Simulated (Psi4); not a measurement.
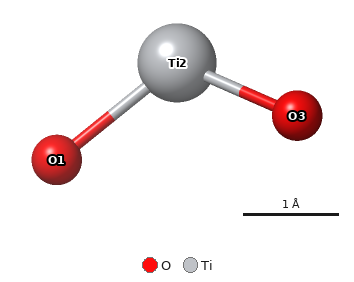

**Figure 1.** The structure as given in the input (ball-and-stick view, seen at a tilt; atoms are numbered from 1 in the order of the input). Sticks mark near contacts. Bond lengths as drawn: O–Ti 1.63 Å.

## Run report: TiO2, energy and gradient calculation

- system: TiO2, SMILES [O]=[Ti]=[O]
- method: B3LYP/6-31G*, RKS (Psi4 1.11)

The run did not end well. The geometry comes from this level: PBE0-D4/def2-TZVP.

## Input (run.py)
```python
import psi4

psi4.set_memory(1600000000)
psi4.set_num_threads(1)
psi4.core.set_output_file('psi4.out', False)

molecule = psi4.geometry("""
O      0.921000     0.928800     0.444600
Ti     0.135000    -0.492000     0.331600
O     -1.056100    -0.436800    -0.776200
symmetry c1
""")

psi4.set_options({
    'basis': '6-31G*',
    'reference': 'rks',
    'scf_type': 'df',
    'diis': False,
    'scf_initial_accelerator': 'none',
    'maxiter': 80,
})

e, wfn = psi4.gradient("b3lyp", molecule=molecule, return_wfn=True)
print('gradient / Eh bohr^-1')
print(e.np.round(6))
print(f'energy = {wfn.energy():.10f} Eh')
```

Run as:
```bash
python run.py
```

## The program's output
```
gradient() will perform analytic gradient computation.

   => Loading Basis Set <=

    Name: 6-31G*
    Role: ORBITAL
    Keyword: BASIS

         ---------------------------------------------------------
                                   SCF
                              RKS Reference
                        1 Threads,   1525 MiB Core
         ---------------------------------------------------------

  ==> Geometry <==

    Molecular point group: c1
    Full point group: Cs

    Geometry (in Angstrom), charge = 0, multiplicity = 1:

       Center              X                  Y                   Z               Mass
    ------------   -----------------  -----------------  -----------------  -----------------
         O            0.851224613707     1.179512885962    -0.000000000000    15.994914619570
         TI           0.193941017974    -0.309518985685    -0.000000000000    47.947941980000
         O           -1.432601438687    -0.251668085266     0.000000000000    15.994914619570

  Running in c1 symmetry.

  Rotational constants: A =      1.05458  B =      0.29018  C =      0.22756 [cm^-1]
  Rotational constants: A =  31615.64613  B =   8699.23450  C =   6822.09436 [MHz]
  Nuclear repulsion =  127.009919010096411

  Charge       = 0
  Multiplicity = 1
  Electrons    = 38
  Nalpha       = 19
  Nbeta        = 19

  ==> Algorithm <==

  SCF Algorithm Type is DF.
  DIIS disabled.
  MOM disabled.
  Fractional occupation disabled.
  Guess Type is SAD.
  Energy threshold   = 1.00e-08
  Density threshold  = 1.00e-08
  Integral threshold = 1.00e-12

  ==> Primary Basis <==

  Basis Set: 6-31G*
    Blend: 6-31G*
    Number of shells: 24
    Number of basis functions: 69
    Number of Cartesian functions: 69
    Spherical Harmonics?: false
    Max angular momentum: 3

  ==> DFT Potential <==

   => LibXC <=

    Version 7.1.2

   => Composite Functional: B3LYP <=

    B3LYP Hyb-GGA Exchange-Correlation Functional

    Deriv               =              1
    GGA                 =           TRUE
    Meta                =          FALSE

    Exchange Hybrid     =           TRUE
    MP2 Hybrid          =          FALSE

   => Exchange Functionals <=

    0.0800   Slater exchange
    0.7200         Becke 88

   => Exact (HF) Exchange <=

    0.2000               HF

   => Correlation Functionals <=

    0.1900   Vosko, Wilk & Nusair (VWN5_RPA)
    0.8100   Lee, Yang & Parr

   => LibXC Density Thresholds  <==

    XC_HYB_GGA_XC_B3LYP:  1.00E-15

   => Molecular Quadrature <=

    Radial Scheme          =       TREUTLER
    Pruning Scheme         =           NONE
    Nuclear Scheme         =       TREUTLER

    Blocking Scheme        =         OCTREE
    BS radius alpha        =              1
    Pruning alpha          =              1
    Radial Points          =             75
    Spherical Points       =            302
    Total Points           =          66085
    Total Blocks           =            565
    Max Points             =            255
    Max Functions          =             68
    Weights Tolerance      =       1.00E-15

   => Loading Basis Set <=

    Name: (6-31G* AUX)
    Role: JKFIT
    Keyword: DF_BASIS_SCF

  ==> Integral Setup <==

  DFHelper Memory: AOs need 0.024 GiB; user supplied 1.006 GiB.
  SCF_SUBTYPE=INCORE selected. In-core MEM_DF algorithm will be used.
  Using in-core AOs.

  ==> MemDFJK: Density-Fitted J/K Matrices <==

    J tasked:                   Yes
    K tasked:                   Yes
    wK tasked:                   No
    Memory [MiB]:              1030
    Algorithm:                 Core
    Schwarz Cutoff:           1E-12
    Mask sparsity (%):       0.1260
    Fitting Condition:        1E-10

   => Auxiliary Basis Set <=

  Basis Set: (6-31G* AUX)
    Blend: CC-PVDZ-JKFIT + DEF2-UNIVERSAL-JKFIT
    Number of shells: 106
    Number of basis functions: 539
    Number of Cartesian functions: 539
    Spherical Harmonics?: false
    Max angular momentum: 6

  Cached 100.0% of DFT collocation blocks in 0.112 [GiB].

  Minimum eigenvalue in the overlap matrix is 5.7548682997E-03.
  Reciprocal condition number of the overlap matrix is 1.0299316970E-03.
    Using symmetric orthogonalization.

  ==> Pre-Iterations <==

  SCF Guess: Superposition of Atomic Densities via on-the-fly atomic UHF (no occupation information).

   -------------------------
    Irrep   Nso     Nmo
   -------------------------
     A         69      69
   -------------------------
    Total      69      69
   -------------------------

  ==> Iterations <==

                           Total Energy        Delta E     RMS |[F,P]|

   @DF-RKS iter SAD:  -998.88326203821816   -9.98883e+02   0.00000e+00
   @DF-RKS iter   1:  -999.02160963094013   -1.38348e-01   2.13427e-02
   @DF-RKS iter   2:  -978.66490443121938    2.03567e+01   9.62206e-02
   @DF-RKS iter   3:  -944.39429874908888    3.42706e+01   8.60417e-02
   @DF-RKS iter   4:  -927.08283574663631    1.73115e+01   1.16460e-01
   @DF-RKS iter   5:  -937.32450071145206   -1.02417e+01   9.69894e-02
   @DF-RKS iter   6:  -926.79514486646053    1.05294e+01   1.15890e-01
   @DF-RKS iter   7:  -937.31104819177676   -1.05159e+01   9.70244e-02
   @DF-RKS iter   8:  -926.79393847732376    1.05171e+01   1.15886e-01
   @DF-RKS iter   9:  -937.31094189085525   -1.05170e+01   9.70244e-02
[... 61 lines of further cycles ...]
   @DF-RKS iter  71:  -937.31093873358725   -1.05170e+01   9.70244e-02
   @DF-RKS iter  72:  -926.79392142459119    1.05170e+01   1.15886e-01
   @DF-RKS iter  73:  -937.31093873358793   -1.05170e+01   9.70244e-02
   @DF-RKS iter  74:  -926.79392142459108    1.05170e+01   1.15886e-01
   @DF-RKS iter  75:  -937.31093873358668   -1.05170e+01   9.70244e-02
   @DF-RKS iter  76:  -926.79392142459108    1.05170e+01   1.15886e-01
   @DF-RKS iter  77:  -937.31093873358793   -1.05170e+01   9.70244e-02
   @DF-RKS iter  78:  -926.79392142459051    1.05170e+01   1.15886e-01
   @DF-RKS iter  79:  -937.31093873358770   -1.05170e+01   9.70244e-02
   @DF-RKS iter  80:  -926.79392142459108    1.05170e+01   1.15886e-01

PsiException: Could not converge SCF iterations in 80 iterations.

  Failed to converge.
```

## Standard output
```
Traceback (most recent call last):
  [frames left out]
psi4.driver.p4util.exceptions.SCFConvergenceError: Could not converge SCF iterations in 80 iterations.
```

## What the run reported

| quantity | value |
| --- | --- |
| outcome | not converged |
| hardware | 1 thread of Intel Xeon (Granite Rapids), 64 GiB of memory available, shared host |
| wall time | 8.7 s |
| peak memory | 0.34 GiB |

## What went wrong

The run did not converge: “psi4.driver.p4util.exceptions.SCFConvergenceError: Could not converge SCF iterations in 80 iterations.” Its last values are not results.
